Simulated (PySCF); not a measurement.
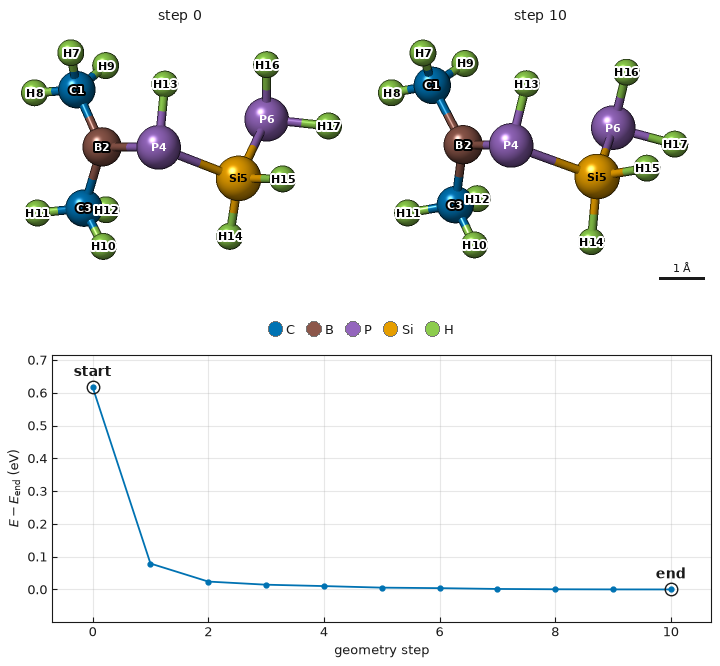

First and last geometry of a relaxation of C$_{2}$H$_{11}$BP$_{2}$Si, with the history of the run. Style: ball-and-stick. Shown face on.

The start comes from GFN2-xTB. Its atoms were then displaced at random by about 0.03 Å.

Level of theory: PBE0-D3(BJ)/def2-SVP geometry optimisation, gas phase (PySCF 2.14.0, density-fitted response routines). 

> What do the curves and the structures tell?

It converged. The energy falls by 0.617 eV in 10 geometry steps. The largest move after the best rigid fit is that of H17, 0.63 Å. By element the largest moves are H 0.63 Å, P 0.36 Å, C 0.28 Å, Si 0.17 Å, B 0.06 Å. Among the contacts that change: P4–Si5 2.150 → 2.246 Å, Si5–H14 1.403 → 1.494 Å, C1–B2 1.481 → 1.569 Å, C3–H11 1.049 → 1.103 Å. Among the angles between lasting bonds that change: B2–C1–H9 114.7° → 105.5°, B2–P4–H13 93.1° → 101.7°, H7–C1–H9 98.5° → 106.2°.

Cost: the PBE0-D3(BJ)/def2-SVP geometry optimisation behind this (17 atoms in its input) took 1.8 min of wall time on one thread of Arm Neoverse V2, with a peak memory of 0.59 GiB. The host was shared with other jobs.
